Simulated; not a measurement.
# Be3Ge2: from a guess to a relaxed structure

Where does this trial cell of Be3Ge2 go when cell and atoms are let free?

Computed with an electronic-structure code (DFT PBE, scalar-relativistic, plane waves, PAW, unless a step's input says otherwise).

## 1. The system as given

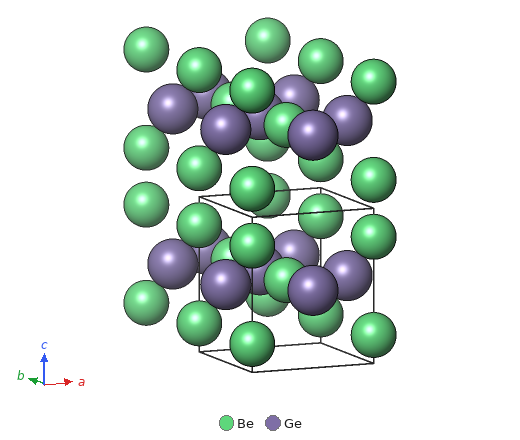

Start, viewed slightly off an axis; beryllium green, germanium purple. 1×2×2 cells are drawn. Atoms on the faces are drawn again on the opposite ones.

Structure file:

```xyz
5
Lattice="3.6830 0.0000 0.0000 0.0000 3.6830 0.0000 0.0000 0.0000 4.3762" Properties=species:S:1:pos:R:3 pbc="T T T"
Be    1.8415    1.8415    2.1881
Be    0.0000    0.0000    3.5735
Be    0.0000    0.0000    0.8028
Ge    0.0000    1.8415    2.1881
Ge    1.8415    0.0000    2.1881
```

The cell is invented: random cell by space group and Wyckoff sites (P4/mmm, No. 123). Lengths come from tabulated atomic sizes and are only a guess.

## 2. The guess as it stands, on a coarse mesh

The input, input.yaml:

```yaml
crystal:
  lattice:
    - [3.6829903, 0.0, 0.0]
    - [0.0, 3.6829903, 0.0]
    - [0.0, 0.0, 4.37624947]
  atoms:
    - { symbol: Be, position: [0.5, 0.5, 0.5] }
    - { symbol: Be, position: [0.0, 0.0, 0.81656165] }
    - { symbol: Be, position: [0.0, 0.0, 0.18343835] }
    - { symbol: Ge, position: [0.0, 0.5, 0.5] }
    - { symbol: Ge, position: [0.5, 0.0, 0.5] }
basis:
  ecutwfc: 420
kpoints:
  mp_grid: { grid: [6, 6, 4] }
hamiltonian:
  xc: pbe
scf:
  occupations: { method: gaussian, width: 0.1 }
  lower_state_search: "off"
output:
  forces: true
  stress: true
  eigenvalues: true
```

Started as:

```sh
dft run input.yaml --threads 1 --pin off --max-ram 2048MiB --backend cpu --events-out ev --progress --plain --runs-dir out
```

Standard output (excerpt; [...] marks lines left out):

```text
[...]
SCF converged after 7 iterations
Free energy (F): -8858.134673 eV
[...]
E sigma→0 (E₀):  -8858.132545 eV
Entropy (-TS):   -0.004255 eV (-0.851 meV/atom)
Fermi energy:    10.000680 eV
[...]
--- Forces (eV/Å), atoms counted from 1 ---
  atom   1  Be     0.00000000    -0.00000000     0.00000000
  atom   2  Be     0.00000000     0.00000000    -5.11729521
  atom   3  Be    -0.00000000     0.00000000     5.11729521
  atom   4  Ge     0.00000000     0.00000000     0.00000000
  atom   5  Ge     0.00000000    -0.00000000    -0.00000000
[...]
--- Stress (GPa, compression-positive) ---
       72.540606      -0.000000      -0.000000
       -0.000000      72.540606      -0.000000
       -0.000000      -0.000000      40.428114
  P = ⅓ Tr σ = 61.8364 GPa (618.364 kbar)
--- Band table (eV; the first three rows and the last of 30) ---
  k-point 0: bands = ["-15.4016", "-15.3873", "-15.1279", "-15.0845", "-15.0709", "-15.0709", "-14.9547", "-14.9547", "-14.8899", "-14.8689", "-4.6164", "3.7254", "3.7254", "4.5271", "5.8971", "6.8594", "10.2082", "11.9627", "11.9627", "13.8261", "14.9632", "14.9632"]
[...]
```

Wall time 2.7 s (1 thread of Intel Xeon Platinum 8559C (Emerald Rapids), shared host); peak memory 0.39 GiB.

The probe gives pressure 61.8 GPa, largest force 5.12 eV/Å, gap on this mesh none (metal). A guess like this is first relaxed loosely on the coarse mesh.

## 3. Coarse relaxation

Changes to input.yaml since step 2:

```diff
@@ -24 +24,6 @@
   eigenvalues: true
+relax:
+  adjacent_minimum: "off"
+  f_tol: 0.04
+  max_steps: 70
+  cell: { stress_tol: 0.4 }
```

Started as:

```sh
dft run input.yaml --threads 1 --pin off --max-ram 2048MiB --backend cpu --events-out ev --progress --plain --runs-dir out
```

Standard output:

```text
Warning: RAYON_NUM_THREADS=1 ignored (pool sized by the plan → 1); use --threads N
Engine: dft, x86_64-unknown-linux-gnu
Pseudopotentials: kind: paw
Pseudopotential: Be, paw, valence charge 2, recommended cutoff 420 eV (normal), Be.paw
Pseudopotential: Ge, paw, valence charge 14, recommended cutoff 420 eV (normal), Ge.paw
Functional definition: PBE
  parameter kappa = 0.804
  parameter beta = 0.06672455060314922
  exchange = pbe_x(kappa = kappa, mu = beta*pi^2/3)
  correlation = pbe_c(beta = beta)
Crystal: 5 atoms, lattice volume = 59.361 Å³
Basis set: ecut = 420 eV, 1183 PW (Γ), exchange–correlation on 50×50×60 points (8 copies of the dense FFT grid, shifted against one another)
Bands: 22, of which v1, the nominal top of the filled ones, is band 17 counted from 1 (16 counted from 0)
Symmetry: 16 space group operations
Space group: P4/mmm (ITA 123), of the structure as read, at distance tolerance 3.9e-5 Å
k-points: 30 of 144
Non-local potential: Be, projectors of the file, l = 0: 2, l = 1: 2, l = 2: 1
Non-local potential: Ge, projectors of the file, l = 0: 2, l = 1: 2, l = 2: 3, l = 3: 1
PAW form: soft (Blöchl's): semilocal exchange-correlation on the pseudo side does not see the compensation charge
PAW one-centre angular grid: Be, 110 points (default); XC on 64 Gauss nodes
PAW one-centre angular grid: Ge, 590 points (default); XC on 64 Gauss nodes
Initial density: superposition of atomic densities (neutral atoms: chi_scale 0, normalization atom), corrected by the library's trained network
Initial wavefunctions: pseudopotential atomic-orbital guess
Functional: x = pbe(κ = 0.804, μ = 0.2195149727645171), c = pbe(β = 0.06672455060314922)
SCF iter   1: F=—  HF=-8858.141372 eV  |F-HF|=—  |Δ(HF+E_count)|=         —  Δρ=4.25e-3  dr2=2.40e-2  ethr=1.77e-3  ⟨swp⟩=6.8  Hψ=3473  notcnv=0
preconditioner: auto → LDOS  [metal: Δε(μ)=0.023 eV  Ē_g=20.275 eV  σ=0.100 eV  W_gap=0.13  n_scr=18 (ndim 8)  ℏωp=28.1 eV  f_vac=0.024  D(μ)=1.01/eV (n_scr^D=6)  β→1.0]
SCF iter   2: F=—  HF=-8858.136177 eV  |F-HF|=—  |Δ(HF+E_count)|=   5.19e-3  Δρ=2.27e-3  dr2=5.23e-3  ethr=7.06e-5  ⟨swp⟩=2.0  Hψ=1213  notcnv=0  defer=22
SCF iter   3: F=—  HF=-8858.134710 eV  |F-HF|=—  |Δ(HF+E_count)|=   1.47e-3  Δρ=3.94e-4  dr2=1.14e-4  ethr=1.54e-5  ⟨swp⟩=2.2  Hψ=920  notcnv=0  defer=22
SCF iter   4: F=—  HF=-8858.134684 eV  |F-HF|=—  |Δ(HF+E_count)|=   2.56e-5  Δρ=1.48e-4  dr2=6.57e-6  ethr=3.35e-7  ⟨swp⟩=2.0  Hψ=1144  notcnv=0  defer=22
SCF iter   5: F=—  HF=-8858.134672 eV  |F-HF|=—  |Δ(HF+E_count)|=   1.23e-5  Δρ=6.80e-5  dr2=1.11e-6  ethr=1.93e-8  ⟨swp⟩=2.0  Hψ=1146  notcnv=0  defer=22
SCF iter   6: F=—  HF=-8858.134673 eV  |F-HF|=—  |Δ(HF+E_count)|=   5.72e-7  Δρ=2.42e-5  dr2=1.03e-7  ethr=3.27e-9  ⟨swp⟩=2.0  Hψ=1146  notcnv=0  defer=22
SCF iter   7: F=-8858.134673 eV  HF=-8858.134673 eV  |F-HF|=3.63e-9  |Δ(HF+E_count)|=   1.72e-7  Δρ=5.20e-6  dr2=6.36e-9  ethr=2.94e-10  ⟨swp⟩=7.8  Hψ=2651  notcnv=0
SCF 1 converged in 7 iterations: F = -8858.134673 eV  dr2 = 6.36e-9
relax step   1: F+E_penalty+E_count = -8858.13467288 eV  Δ(F+E_penalty+E_count) = +0.000e0 eV  max|allowed force component| = 5.117e0 eV/Å  Δτ_max = 0.0000 Å  P = +61.836 GPa  Ω = 59.361 Å³  (7 SCF iters, dr2 threshold 1.00e-7 eV, accepted)
Crystal: 5 atoms, lattice volume = 66.839 Å³
Basis set: ecut = 420 eV, 1319 PW (Γ), exchange–correlation on 50×50×60 points (8 copies of the dense FFT grid, shifted against one another)
Initial density: handed on by an earlier stage of this run
Initial wavefunctions: those handed on with the density
iter 1 solved again at ethr=5.31e-4 eV; its pass at ethr=3.10e-3 eV (dr2=1.81e-1 eV) is discarded
SCF iter   1: F=—  HF=-8860.957931 eV  |F-HF|=—  |Δ(HF+E_count)|=         —  Δρ=1.39e-2  dr2=1.81e-1  ethr=5.31e-4  ⟨swp⟩=1.1  Hψ=3785  notcnv=0
preconditioner: auto → LDOS  [insulator: Δε(μ)=0.151 eV  Ē_g=19.871 eV  σ=0.100 eV  W_gap=0.58  n_scr=18 (ndim 8)  ℏωp=26.5 eV  f_vac=0.053  D(μ)=1.36/eV (n_scr^D=6)  ε∞_Penn≈2.8  β→1.0]
SCF iter   2: F=—  HF=-8860.897074 eV  |F-HF|=—  |Δ(HF+E_count)|=   6.09e-2  Δρ=6.20e-3  dr2=2.12e-2  ethr=5.31e-4  ⟨swp⟩=2.1  Hψ=1014  notcnv=0
SCF iter   3: F=—  HF=-8860.901460 eV  |F-HF|=—  |Δ(HF+E_count)|=   4.39e-3  Δρ=2.37e-3  dr2=2.84e-3  ethr=6.23e-5  ⟨swp⟩=2.0  Hψ=972  notcnv=0  defer=3
SCF iter   4: F=—  HF=-8860.901416 eV  |F-HF|=—  |Δ(HF+E_count)|=   4.46e-5  Δρ=1.07e-3  dr2=2.78e-4  ethr=8.36e-6  ⟨swp⟩=2.0  Hψ=1182  notcnv=0  defer=3
SCF iter   5: F=—  HF=-8860.901844 eV  |F-HF|=—  |Δ(HF+E_count)|=   4.28e-4  Δρ=5.49e-4  dr2=7.23e-5  ethr=8.17e-7  ⟨swp⟩=2.0  Hψ=1182  notcnv=0  defer=4
SCF iter   6: F=—  HF=-8860.901867 eV  |F-HF|=—  |Δ(HF+E_count)|=   2.35e-5  Δρ=1.78e-4  dr2=7.32e-6  ethr=2.13e-7  ⟨swp⟩=2.0  Hψ=1161  notcnv=0  defer=4
SCF iter   7: F=-8860.901875 eV  HF=-8860.901874 eV  |F-HF|=6.79e-7  |Δ(HF+E_count)|=   6.73e-6  Δρ=4.54e-5  dr2=3.34e-7  ethr=1.47e-9  ⟨swp⟩=5.5  Hψ=3177  notcnv=0
the search or the solves at the SCF's close seem to have found levels that the self-consistency loop had missed (the run counts 1). By its estimate they hold under 1e-12 electrons; where the run keeps them, the occupations were computed again with them
SCF 2 converged in 7 iterations: F = -8860.901875 eV  dr2 = 3.34e-7
relax step   2: F+E_penalty+E_count = -8860.90187474 eV  Δ(F+E_penalty+E_count) = -2.767e0 eV  max|allowed force component| = 2.404e0 eV/Å  Δτ_max = 0.0556 Å  P = +35.177 GPa  Ω = 66.839 Å³  energy of the carried Pulay correction = -1.826e-3 eV  (7 SCF iters, dr2 threshold 5.00e-7 eV, accepted)
Crystal: 5 atoms, lattice volume = 74.466 Å³
Basis set: ecut = 420 eV, 1455 PW (Γ), exchange–correlation on 50×50×60 points (8 copies of the dense FFT grid, shifted against one another)
iter 1 solved again at ethr=6.18e-4 eV; its pass at ethr=3.10e-3 eV (dr2=2.10e-1 eV) is discarded
SCF iter   1: F=—  HF=-8862.512123 eV  |F-HF|=—  |Δ(HF+E_count)|=         —  Δρ=1.25e-2  dr2=2.11e-1  ethr=6.18e-4  ⟨swp⟩=1.0  Hψ=3775  notcnv=0
preconditioner: auto → LDOS  [metal: Δε(μ)=0.068 eV  Ē_g=19.462 eV  σ=0.100 eV  W_gap=0.34  n_scr=18 (ndim 8)  ℏωp=25.1 eV  f_vac=0.056  D(μ)=4.65/eV (n_scr^D=40)  β→1.0]
SCF iter   2: F=—  HF=-8862.448404 eV  |F-HF|=—  |Δ(HF+E_count)|=   6.37e-2  Δρ=7.69e-3  dr2=3.00e-2  ethr=6.18e-4  ⟨swp⟩=2.0  Hψ=905  notcnv=0
SCF iter   3: F=—  HF=-8862.462102 eV  |F-HF|=—  |Δ(HF+E_count)|=   1.37e-2  Δρ=3.58e-3  dr2=1.52e-2  ethr=8.82e-5  ⟨swp⟩=2.0  Hψ=1095  notcnv=0  defer=3
SCF iter   4: F=—  HF=-8862.460273 eV  |F-HF|=—  |Δ(HF+E_count)|=   1.83e-3  Δρ=1.22e-3  dr2=5.77e-4  ethr=4.46e-5  ⟨swp⟩=1.9  Hψ=771  notcnv=0  defer=3
SCF iter   5: F=—  HF=-8862.460593 eV  |F-HF|=—  |Δ(HF+E_count)|=   3.19e-4  Δρ=4.92e-4  dr2=1.09e-4  ethr=1.70e-6  ⟨swp⟩=2.0  Hψ=1157  notcnv=0  defer=3
SCF iter   6: F=—  HF=-8862.460960 eV  |F-HF|=—  |Δ(HF+E_count)|=   3.67e-4  Δρ=2.61e-4  dr2=3.14e-5  ethr=3.22e-7  ⟨swp⟩=2.0  Hψ=1132  notcnv=0  defer=3
SCF iter   7: F=—  HF=-8862.460973 eV  |F-HF|=—  |Δ(HF+E_count)|=   1.36e-5  Δρ=7.83e-5  dr2=3.08e-6  ethr=9.25e-8  ⟨swp⟩=2.1  Hψ=817  notcnv=0  defer=3
SCF iter   8: F=-8862.460975 eV  HF=-8862.460975 eV  |F-HF|=2.35e-8  |Δ(HF+E_count)|=   1.34e-6  Δρ=1.60e-5  dr2=1.65e-7  ethr=1.47e-9  ⟨swp⟩=7.9  Hψ=3122  notcnv=0
SCF 3 converged in 8 iterations: F = -8862.460975 eV  dr2 = 1.65e-7
relax step   3: F+E_penalty+E_count = -8862.46097482 eV  Δ(F+E_penalty+E_count) = -1.559e0 eV  max|allowed force component| = 1.269e0 eV/Å  Δτ_max = 0.0460 Å  P = +18.715 GPa  Ω = 74.466 Å³  energy of the carried Pulay correction = -3.480e-3 eV  (8 SCF iters, dr2 threshold 5.00e-7 eV, accepted)
[... from here on, the SCF cycles and remarks between the steps are left out ...]
relax step   4: F+E_penalty+E_count = -8863.35263024 eV  Δ(F+E_penalty+E_count) = -8.917e-1 eV  max|allowed force component| = 7.815e-1 eV/Å  Δτ_max = 0.0514 Å  P = +8.357 GPa  Ω = 81.942 Å³  energy of the carried Pulay correction = -4.931e-3 eV  (7 SCF iters, dr2 threshold 5.00e-7 eV, accepted)
relax step   5: F+E_penalty+E_count = -8863.74883324 eV  Δ(F+E_penalty+E_count) = -3.962e-1 eV  max|allowed force component| = 2.477e-1 eV/Å  Δτ_max = 0.0771 Å  P = +2.700 GPa  Ω = 83.725 Å³  energy of the carried Pulay correction = -5.255e-3 eV  (7 SCF iters, dr2 threshold 5.00e-7 eV, accepted)
relax step   6: F+E_penalty+E_count = -8863.78328989 eV  Δ(F+E_penalty+E_count) = -3.446e-2 eV  max|allowed force component| = 4.671e-2 eV/Å  Δτ_max = 0.0307 Å  P = +0.438 GPa  Ω = 84.610 Å³  energy of the carried Pulay correction = -5.413e-3 eV  (6 SCF iters, dr2 threshold 5.00e-7 eV, accepted)
relax step   7: F+E_penalty+E_count = -8863.78386471 eV  Δ(F+E_penalty+E_count) = -5.748e-4 eV  max|allowed force component| = 1.240e-2 eV/Å  Δτ_max = 0.0021 Å  P = +0.165 GPa  Ω = 84.889 Å³  energy of the carried Pulay correction = -5.462e-3 eV  (4 SCF iters, dr2 threshold 5.00e-7 eV, accepted)
relax step   8: F+E_penalty+E_count = -8863.95049136 eV  Δ(F+E_penalty+E_count) = -1.666e-1 eV  max|allowed force component| = 8.924e-3 eV/Å  Δτ_max = 0.0000 Å  P = +2.982 GPa  Ω = 84.889 Å³  stress off target by 4.07e0 GPa  SCF on the basis re-selected at this cell (its energy is not comparable with the rows above)  (7 SCF iters)
relax step   9: F+E_penalty+E_count = -8863.99027856 eV  Δ(F+E_penalty+E_count) = -3.979e-2 eV  max|allowed force component| = 2.695e-3 eV/Å  Δτ_max = 0.0049 Å  P = +0.756 GPa  Ω = 87.367 Å³  energy of the carried Pulay correction = -4.346e-4 eV  (6 SCF iters, dr2 threshold 5.00e-7 eV, accepted)
relax step  10: F+E_penalty+E_count = -8863.99708101 eV  Δ(F+E_penalty+E_count) = -6.802e-3 eV  max|allowed force component| = 1.325e-3 eV/Å  Δτ_max = 0.0039 Å  P = -0.132 GPa  Ω = 88.203 Å³  energy of the carried Pulay correction = -6.069e-4 eV  (5 SCF iters, dr2 threshold 5.00e-7 eV, accepted)
relax step  11: F+E_penalty+E_count = -8863.99370086 eV  Δ(F+E_penalty+E_count) = +3.380e-3 eV  max|allowed force component| = 6.068e-3 eV/Å  Δτ_max = 0.0041 Å  P = -0.372 GPa  Ω = 87.575 Å³  energy of the carried Pulay correction = -4.409e-4 eV  (5 SCF iters, dr2 threshold 5.00e-7 eV, rejected (line search))
relax step  12: F+E_penalty+E_count = -8863.99922792 eV  Δ(F+E_penalty+E_count) = -2.147e-3 eV  max|allowed force component| = 1.027e-2 eV/Å  Δτ_max = 0.0009 Å  P = -0.058 GPa  Ω = 87.798 Å³  energy of the carried Pulay correction = -5.076e-4 eV  (6 SCF iters, accepted)
Basis set: ecut = 420 eV, 1719 PW (Γ), exchange–correlation on 64×64×60 points (8 copies of the dense FFT grid, shifted against one another)
iter 1 solved again at ethr=1.55e-6 eV; its pass at ethr=3.10e-3 eV (dr2=5.28e-4 eV) is discarded
SCF iter   1: F=—  HF=-8863.990289 eV  |F-HF|=—  |Δ(HF+E_count)|=         —  Δρ=8.87e-4  dr2=2.45e-5  ethr=1.55e-6  ⟨swp⟩=2.4  Hψ=4624  notcnv=0
preconditioner: auto → LDOS  [metal: Δε(μ)=0.054 eV  Ē_g=6.912 eV  σ=0.100 eV  W_gap=0.29  n_scr=18 (ndim 8)  ℏωp=14.8 eV  f_vac=0.019  D(μ)=1.70/eV (n_scr^D=6)  β→1.0]
SCF iter   2: F=—  HF=-8863.999722 eV  |F-HF|=—  |Δ(HF+E_count)|=   9.43e-3  Δρ=4.88e-5  dr2=7.14e-6  ethr=7.21e-8  ⟨swp⟩=2.8  Hψ=911  notcnv=0
SCF iter   3: F=—  HF=-8863.999719 eV  |F-HF|=—  |Δ(HF+E_count)|=   2.91e-6  Δρ=2.99e-5  dr2=1.09e-6  ethr=2.10e-8  ⟨swp⟩=2.0  Hψ=817  notcnv=0
SCF iter   4: F=—  HF=-8863.999724 eV  |F-HF|=—  |Δ(HF+E_count)|=   4.81e-6  Δρ=5.48e-6  dr2=4.94e-8  ethr=3.21e-9  ⟨swp⟩=2.0  Hψ=827  notcnv=0
SCF iter   5: F=-8863.999724 eV  HF=-8863.999724 eV  |F-HF|=4.69e-10  |Δ(HF+E_count)|=   2.93e-9  Δρ=1.36e-6  dr2=1.95e-9  ethr=9.41e-12  ⟨swp⟩=3.3  Hψ=2920  notcnv=0
SCF 13 converged in 5 iterations: F = -8863.999724 eV  dr2 = 1.95e-9
relax step  13: F+E_penalty+E_count = -8863.99972389 eV  Δ(F+E_penalty+E_count) = -4.960e-4 eV  max|allowed force component| = 1.029e-2 eV/Å  Δτ_max = 0.0000 Å  P = -0.065 GPa  Ω = 87.798 Å³  stress off target by 3.50e-1 GPa  SCF on the basis re-selected at this cell (its energy is not comparable with the rows above)  (5 SCF iters)
basis re-selected at this cell: Δ(F+E_penalty+E_count) = -4.960e-4 eV, ΔP = -0.006 GPa vs the last step (what re-selecting the basis moved, of the pressure what is left beyond the Pulay correction that the steps carried, after the strain that the cell walked since its last selection, with what the two solves' SCF thresholds leave and, on support functions, any second-order correction that the steps lacked; it is no measure of the basis error at this ecutwfc). The dense FFT grid was sized anew with the basis: this SCF ran on 32×32×30 points, the steps before it on 30×30×30, so part of this shift can come from that change (see relax.cell in the input reference). This SCF's stress stands 3.50e-1 GPa from its target on what of the cell is left free (relax.cell.stress_tol is 4.00e-1 GPa) and its largest allowed force component is 1.03e-2 eV/Å (relax.f_tol is 4.00e-2 eV/Å): within both
SCF converged after 5 iterations
Free energy (F): -8863.999724 eV
Harris-Foulkes:  -8863.999724 eV  (|F-HF|=4.69e-10)
Internal energy: -8863.991271 eV  (E = F + TS)
E sigma→0 (E₀):  -8863.995498 eV
Entropy (-TS):   -0.008453 eV (-1.691 meV/atom)
Fermi energy:    5.575644 eV
--- Per-component energies (eV) ---
  E_band       = -360.503805
  E_kinetic    = 273.766983
  E_local      = -5566.220989  (includes V_loc(G=0)·N_el)
  E_nonlocal   = 848.164345
  E_hartree    = 2445.412344
  E_xc         = -205.425772
  E_vxc        = -184.869810  (∫ρ·V_xc dr)
  E_paw        = -4213.979055  (= ΣΔE_a)
  E_vpaw       = -622.166697  (= ΣTr[D̂ρ^β])
  E_aug_tail   = 0.000609  (compensation charges beyond the density's cutoff)
  E_ewald      = -2445.709736
  E_smearing   = -0.008453  (= −TS)
  E_closure    = -0.000000  (closes the sum)
  Σ components = -8863.999724   (vs F -8863.999724, Δ=0.00e0)
--- Forces (eV/Å), atoms counted from 1 ---
  atom   1  Be     0.00000000     0.00000000     0.00000000
  atom   2  Be    -0.00000000    -0.00000000    -0.01029490
  atom   3  Be     0.00000000     0.00000000     0.01029490
  atom   4  Ge    -0.00000000     0.00000000     0.00000000
  atom   5  Ge     0.00000000     0.00000000     0.00000000
  max |Σ_I F_I| component: 1.73e-18 eV/Å
--- Stress (GPa, compression-positive) ---
        0.078275       0.000000       0.000000
        0.000000       0.078275       0.000000
        0.000000       0.000000      -0.350151
  P = ⅓ Tr σ = -0.0645 GPa (-0.645 kbar)
--- Band table (eV; the first three rows and the last of 30) ---
  k-point 0: bands = ["-18.8460", "-18.8271", "-18.8259", "-18.8248", "-18.8248", "-18.8049", "-18.7926", "-18.7833", "-18.7833", "-18.7475", "-5.5773", "-0.5392", "1.2026", "1.2026", "3.8308", "3.9074", "4.4967", "6.1238", "6.1238", "8.5055", "10.3010", "10.8084"]
  k-point 1: bands = ["-18.8459", "-18.8261", "-18.8258", "-18.8252", "-18.8252", "-18.8047", "-18.7918", "-18.7836", "-18.7836", "-18.7475", "-5.4089", "-0.4014", "1.3879", "1.3879", "1.5985", "4.3041", "6.2862", "6.2862", "6.3738", "7.4231", "8.7415", "8.7415"]
  k-point 2: bands = ["-18.8458", "-18.8258", "-18.8256", "-18.8256", "-18.8251", "-18.8045", "-18.7909", "-18.7838", "-18.7838", "-18.7475", "-5.2163", "-0.2492", "0.5966", "1.5998", "1.5998", "4.4996", "6.5940", "6.5940", "6.6046", "6.7241", "7.4363", "7.4363"]
  k-point 29: bands = ["-18.8338", "-18.8258", "-18.8258", "-18.8225", "-18.8225", "-18.8139", "-18.7955", "-18.7763", "-18.7727", "-18.7727", "-3.0110", "-3.0110", "-0.7254", "0.2508", "3.1460", "3.5259", "3.5259", "6.0570", "10.1131", "10.2282", "10.4415", "10.4415"]
--- Relaxed structure (11 steps of the walk, 10 accepted, 2 SCFs on fresh bases) ---
  F+E_penalty+E_count = -8863.99972389 eV   max|allowed force component| = 1.029e-2 eV/Å   (the final SCF, on the basis selected at the relaxed cell)
  cell:  # Å, volume = 87.7978 Å³
    - [4.54598648355264, 1.3197116927645236e-32, 3.113891246657873e-33]
    - [1.465178299157513e-32, 4.54598648355264, 1.8467440264734994e-34]
    - [3.700009270070023e-33, 2.1943616216095705e-34, 4.248419431587688]
  atoms:
    - { symbol: Be, position: [0.49999999999999994, 0.49999999999999994, 0.49999999999999994] }
    - { symbol: Be, position: [2.2352918604959663e-34, -1.6821454638568506e-35, 0.7552505335431754] }
    - { symbol: Be, position: [3.5752749105881953e-34, -1.4370240847884573e-35, 0.2447494664568245] }
    - { symbol: Ge, position: [-2.779439053011498e-34, 0.49999999999999994, 0.49999999999999994] }
    - { symbol: Ge, position: [0.49999999999999994, 2.8117464857303585e-35, 0.49999999999999994] }
```

Run time: 31 s. Hardware: 1 thread of Intel Xeon Platinum 8559C (Emerald Rapids), shared host; peak memory 0.43 GiB.

Step by step:

| step | energy from step 1 (eV/cell) | largest force component (eV/Å) | pressure (GPa) | volume (Å³) |
| --- | --- | --- | --- | --- |
| 1 | 0.0000 | 5.1173 | 61.84 | 59.36 |
| 2 | -2.7672 | 2.4040 | 35.18 | 66.84 |
| 3 | -4.3263 | 1.2692 | 18.71 | 74.47 |
| 4 | -5.2180 | 0.7815 | 8.36 | 81.94 |
| 5 | -5.6142 | 0.2477 | 2.70 | 83.72 |
| 6 | -5.6486 | 0.0467 | 0.44 | 84.61 |
| 7 | -5.6492 | 0.0124 | 0.16 | 84.89 |
| 8 | -5.8158 | 0.0089 | 2.98 | 84.89 |
| 9 | -5.8556 | 0.0027 | 0.76 | 87.37 |
| 10 | -5.8624 | 0.0013 | -0.13 | 88.20 |
| 11 | -5.8590 | 0.0061 | -0.37 | 87.58 |
| 12 | -5.8646 | 0.0103 | -0.06 | 87.80 |
| 13 | -5.8651 | 0.0103 | -0.06 | 87.80 |

Step 1 is the start. Steps 8, 13 each repeat the geometry before them on a plane-wave basis chosen anew, so the energy can jump there without any move. Step 11 was tried and not accepted.

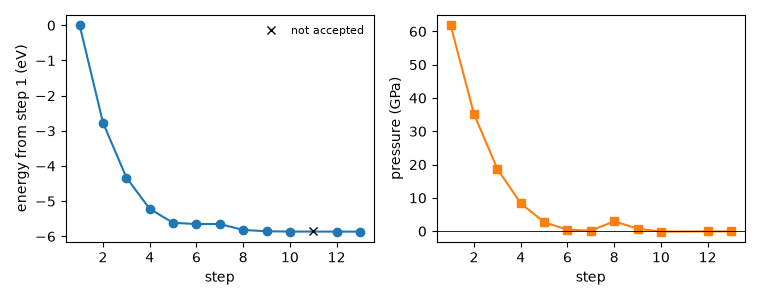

Energy and pressure along the relaxation.

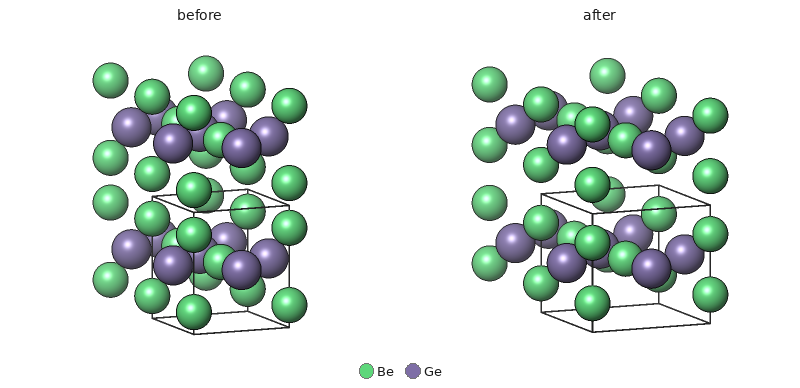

The structure before (left) and after (right) the relaxation, drawn at the same scale.

|  | before | after | change |
| --- | --- | --- | --- |
| a (Å) | 3.683 | 4.546 | +23.4 % |
| b (Å) | 3.683 | 4.546 | +23.4 % |
| c (Å) | 4.376 | 4.248 | -2.9 % |
| volume (Å³/atom) | 11.87 | 17.56 | +47.9 % |
| shortest distance (Å) | 1.606 | 2.080 | +29.5 % |
| space group (0.01 Å) | P4/mmm | P4/mmm | same |

The run keeps the 16 symmetry operations of the start, so it could not have lowered the symmetry.

[end of part 1 of 2]
